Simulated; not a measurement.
# The band structure of BiTeBr

A single layer of BiTeBr with a hexagonal cell, 3.9 Å from its lowest to its highest nuclei, a = 4.228 Å in the plane. These bands were taken from a PBE calculation by the program (a plane-wave cutoff of 420 eV and 6 × 6 × 1 k-points). Dots are the computed points. Zero is the top of the valence band.

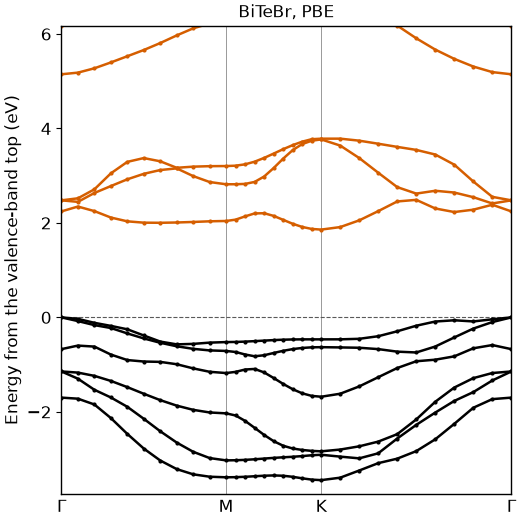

Along this path the valence-band top lies at Γ and the conduction-band bottom at K. That makes an indirect gap of 1.86 eV. Vertical transitions start at 2.24 eV, at Γ. The uppermost set of filled bands, six in number, spans 3.4 eV on these lines. Gaps from PBE tend to fall short of measured ones, often by a third or more. Spin–orbit coupling is left out.

The run (SCF and bands, PBE, BiTeBr, 3 atoms, k-mesh 6×6×1, cutoff 420 eV) took 3.3 s on 8 threads of Arm Neoverse V2, shared host.
